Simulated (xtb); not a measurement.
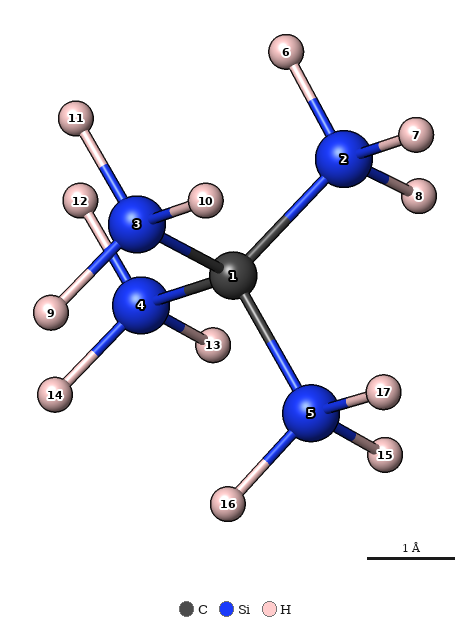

Figure 1. The structure as given in the input (ball-and-stick view, seen at a tilt; atoms are numbered from 1 in the order of the input). Bond lengths as drawn: C–Si 1.91 Å and H–Si 1.47 Å.

CH12Si4: geometry relaxation (part 1 of 3)

CH12Si4 (C(SiH3)4), computed with GFN2-xTB (xtb 6.7.1).

The geometry comes from this level: GFN2-xTB.

Output:
```
* xtb version 6.7.1
   ID    Z sym.   atoms
    1    6 C      1
    2   14 Si     2-5
    3    1 H      6-17

           -------------------------------------------------
          |                Calculation Setup                |
           -------------------------------------------------

          program call               : xtb mol.xyz --gfn2 --chrg 0 --uhf 0 --ohess vtight
          coordinate file            : mol.xyz
          omp threads                :                     1

           -------------------------------------------------
          |                 G F N 2 - x T B                 |
           -------------------------------------------------

      * Hamiltonian:
        H0-scaling (s, p, d)           1.850000    2.230000    2.230000
        zeta-weighting                 0.500000
      * Dispersion:
        s8                             2.700000
        a1                             0.520000
        a2                             5.000000
        s9                             5.000000
      * Repulsion:
        kExp                           1.500000    1.000000
        rExp                           1.000000
      * Coulomb:
        alpha                          2.000000
        third order                    shell-resolved
        anisotropic                    true
        a3                             3.000000
        a5                             4.000000
        cn-shift                       1.200000
        cn-exp                         4.000000
        max-rad                        5.000000

          ...................................................
          :                      SETUP                      :
          :.................................................:
          :  # basis functions                  56          :
          :  # atomic orbitals                  52          :
          :  # shells                           26          :
          :  # electrons                        32          :
          :  max. iterations                   250          :
          :  Hamiltonian                  GFN2-xTB          :
          :  restarted?                      false          :
          :  GBSA solvation                  false          :
          :  PC potential                    false          :
          :  electronic temp.          300.0000000     K    :
          :  accuracy                    1.0000000          :
          :  -> integral cutoff          0.2500000E+02      :
          :  -> integral neglect         0.1000000E-07      :
          :  -> SCF convergence          0.1000000E-05 Eh   :
          :  -> wf. convergence          0.1000000E-03 e    :
          :  Broyden damping             0.4000000          :
          :  net charge                          0          :
          :  unpaired electrons                  0          :
          ...................................................

 iter      E             dE          RMSdq      gap      omega  full diag
   1    -15.0117972 -0.150118E+02  0.643E+00    5.83       0.0  T
   2    -15.2915920 -0.279795E+00  0.221E+00    4.56       1.0  T
   3    -15.2935647 -0.197266E-02  0.285E+00    5.03       1.0  T
   4    -15.3032113 -0.964661E-02  0.213E+00    4.94       1.0  T
   5    -15.3092261 -0.601484E-02  0.512E-01    4.84       1.0  T
   6    -15.3095248 -0.298696E-03  0.668E-02    4.81       1.0  T
   7    -15.3095610 -0.361747E-04  0.182E-02    4.80       1.3  T
   8    -15.3095606  0.411438E-06  0.120E-02    4.80       2.0  T
   9    -15.3095613 -0.655254E-06  0.386E-03    4.80       6.3  T
  10    -15.3095614 -0.857630E-07  0.431E-04    4.80      56.3  T
  11    -15.3095614 -0.195149E-09  0.287E-04    4.80      84.5  T

   *** convergence criteria satisfied after 11 iterations ***

         #    Occupation            Energy/Eh            Energy/eV
      -------------------------------------------------------------
         1        2.0000           -0.7686783             -20.9168
       ...           ...                  ...                  ...
        10        2.0000           -0.4277678             -11.6402
        11        2.0000           -0.4238328             -11.5331
        12        2.0000           -0.4238141             -11.5326
        13        2.0000           -0.4238013             -11.5322
        14        2.0000           -0.3843515             -10.4587
        15        2.0000           -0.3843365             -10.4583
        16        2.0000           -0.3843048             -10.4575 (HOMO)
        17                         -0.2078313              -5.6554 (LUMO)
        18                         -0.1925130              -5.2385
        19                         -0.1925108              -5.2385
        20                         -0.1652953              -4.4979
        21                         -0.1652632              -4.4970
       ...                                ...                  ...
        52                          0.9371663              25.5016
      -------------------------------------------------------------
                  HL-Gap            0.1764735 Eh            4.8021 eV
             Fermi-level           -0.2960680 Eh           -8.0564 eV

 SCC (total)                   0 d,  0 h,  0 min,  0.012 sec
 SCC setup                      ...        0 min,  0.000 sec (  0.650%)
 Dispersion                     ...        0 min,  0.000 sec (  0.455%)
 classical contributions        ...        0 min,  0.000 sec (  0.179%)
 integral evaluation            ...        0 min,  0.002 sec ( 18.647%)
 iterations                     ...        0 min,  0.005 sec ( 45.072%)
 molecular gradient             ...        0 min,  0.004 sec ( 34.015%)
 printout                       ...        0 min,  0.000 sec (  0.921%)

         :::::::::::::::::::::::::::::::::::::::::::::::::::::
         ::                     SUMMARY                     ::
         :::::::::::::::::::::::::::::::::::::::::::::::::::::
         :: total energy             -15.155600983722 Eh    ::
         :: gradient norm              0.000164585771 Eh/a0 ::
         :: HOMO-LUMO gap              4.802089466074 eV    ::
         ::.................................................::
         :: SCC energy               -15.309490018925 Eh    ::
         :: -> isotropic ES            0.044245431864 Eh    ::
         :: -> anisotropic ES          0.009181591286 Eh    ::
         :: -> anisotropic XC          0.009355902192 Eh    ::
         :: -> dispersion             -0.017796357099 Eh    ::
         :: repulsion energy           0.153889035203 Eh    ::
         :: add. restraining           0.000000000000 Eh    ::
         :: total charge               0.000000000000 e     ::
         :::::::::::::::::::::::::::::::::::::::::::::::::::::

      -----------------------------------------------------------
     |                   =====================                   |
     |                        A N C O P T                        |
     |                   =====================                   |
     |               Approximate Normal Coordinate               |
     |                Rational Function Optimizer                |
      -----------------------------------------------------------
      -----------------------------------------------------------
     |                   =====================                   |
     |                        A N C O P T                        |
     |                   =====================                   |
     |               Approximate Normal Coordinate               |
     |                Rational Function Optimizer                |
      -----------------------------------------------------------

          ...................................................
          :                      SETUP                      :
          :.................................................:
          :   optimization level         verytight          :
          :   max. optcycles                   340          :
          :   ANC micro-cycles                  20          :
          :   degrees of freedom                45          :
          :.................................................:
          :   RF solver                   davidson          :
          :   write xtbopt.log                true          :
          :   linear?                        false          :
          :   energy convergence         0.1000000E-06 Eh   :
          :   grad. convergence          0.2000000E-03 Eh/α :
          :   maxmium RF displ.          1.0000000          :
          :   Hlow (freq-cutoff)         0.1000000E-01      :
          :   Hmax (freq-cutoff)         5.0000000          :
          :   S6 in model hess.         20.0000000          :
          ...................................................

generating ANC from exact Hessian ...
Using Lindh-Hessian (1995)
 Shifting diagonal of input Hessian by    9.4247670034856342E-003
 Lowest  eigenvalues of input Hessian
    0.000000    0.000000    0.000000    0.000000    0.000000    0.000000
    0.010000    0.010197    0.010197    0.010198    0.010896    0.010902
    0.011736    0.011741    0.011744    0.022050    0.022052    0.022056
 Highest eigenvalues
    0.589912    0.592853    0.593140    0.743006    0.743522    0.743807

........................................................................
.............................. CYCLE    1 ..............................
........................................................................

 iter      E             dE          RMSdq      gap      omega  full diag
   1    -15.3095614 -0.153096E+02  0.141E-04    4.80       0.0  T
   2    -15.3095614 -0.639044E-10  0.772E-05    4.80     314.2  T
   3    -15.3095614 -0.198401E-10  0.294E-05    4.80     824.2  T
     SCC iter.                  ...        0 min,  0.002 sec
     gradient                   ...        0 min,  0.004 sec
 * total energy  :   -15.1556010 Eh     change       -0.3850484E-09 Eh
   gradient norm :     0.0001647 Eh/α   predicted     0.0000000E+00 (-100.00%)
   displ. norm   :     0.0079251 α      lambda       -0.3561477E-06
   maximum displ.:     0.0053208 α      in ANC's #3, #5, #6, ...

   *** GEOMETRY OPTIMIZATION CONVERGED AFTER 1 ITERATIONS ***

------------------------------------------------------------------------
 total energy gain   :        -0.0000000 Eh       -0.0000 kcal/mol
 total RMSD          :         0.0000001 a0        0.0000 Å
 total power (kW/mol):        -0.0000010 (step)   -0.0001 (real)
------------------------------------------------------------------------

 ANCopt (total)                0 d,  0 h,  0 min,  0.011 sec
 optimizer setup                ...        0 min,  0.000 sec (  0.498%)
 model hessian                  ...        0 min,  0.002 sec ( 20.742%)
 ANC generation                 ...        0 min,  0.000 sec (  2.665%)
 coordinate transformation      ...        0 min,  0.000 sec (  0.132%)
 single point calculation       ...        0 min,  0.008 sec ( 73.592%)
 optimization log               ...        0 min,  0.000 sec (  0.642%)
 hessian update                 ...        0 min,  0.000 sec (  0.006%)
 rational function              ...        0 min,  0.000 sec (  1.182%)

================
 final structure:
================
17
 xtb: 6.7.1
C           -0.00011000000000       -0.00002000000000        0.00000000000000
Si           0.35219000000000        1.17631000000000        1.45788000000000
Si           1.60237000000000       -0.91339000000000       -0.48024000000000
Si          -1.32482000000000       -1.27105000000000        0.51249000000000
Si          -0.62983000000000        1.00807000000000       -1.49004000000000
H            0.84357000000000        0.42585000000000        2.61829000000000
H            1.36714000000000        2.16751000000000        1.08480000000000
H           -0.86795000000000        1.88951000000000        1.85084000000000
H            1.35828000000000       -1.82501000000000       -1.60295000000000
H            2.64111000000000        0.04262000000000       -0.87811000000000
H            2.10566000000000       -1.69859000000000        0.65179000000000
H           -0.86545000000000       -2.05901000000000        1.66127000000000
H           -2.57133000000000       -0.59399000000000        0.88475000000000
H           -1.61083000000000       -2.19041000000000       -0.59403000000000
H           -1.87095000000000        1.71097000000000       -1.14792000000000
H           -0.89699000000000        0.12744000000000       -2.63206000000000
H            0.36795000000000        2.00317000000000       -1.89676000000000

 Bond Distances (Angstroems)
 ---------------------------
C1-Si2=1.9061        C1-Si3=1.9060        C1-Si4=1.9060        C1-Si5=1.9060        Si2-C1=1.9061        Si2-H6=1.4667
Si2-H7=1.4669        Si2-H8=1.4669        Si3-C1=1.9060        Si3-H9=1.4667        Si3-H10=1.4667       Si3-H11=1.4667
Si4-C1=1.9060        Si4-H12=1.4668       Si4-H13=1.4666       Si4-H14=1.4668       Si5-C1=1.9060        Si5-H15=1.4668
Si5-H16=1.4667       Si5-H17=1.4667       H6-Si2=1.4667        H7-Si2=1.4669        H8-Si2=1.4669        H9-Si3=1.4667
H10-Si3=1.4667       H11-Si3=1.4667       H12-Si4=1.4668       H13-Si4=1.4666       H14-Si4=1.4668       H15-Si5=1.4668
H16-Si5=1.4667       H17-Si5=1.4667
 Si H  Rav=1.4667 sigma=0.0001  Rmin=1.4666  Rmax=1.4669    12
 Si C  Rav=1.9061 sigma=0.0000  Rmin=1.9060  Rmax=1.9061     4

 selected bond angles (degree)
```

Cost: the xtb run behind this (17 atoms in its input) needed 1 s (wall time) on one thread of Intel Xeon Platinum 8488C (Sapphire Rapids). Command: `xtb mol.xyz --gfn2 --chrg 0 --uhf 0 --ohess vtight > xtb.out`. The host was shared, so the time is rough.
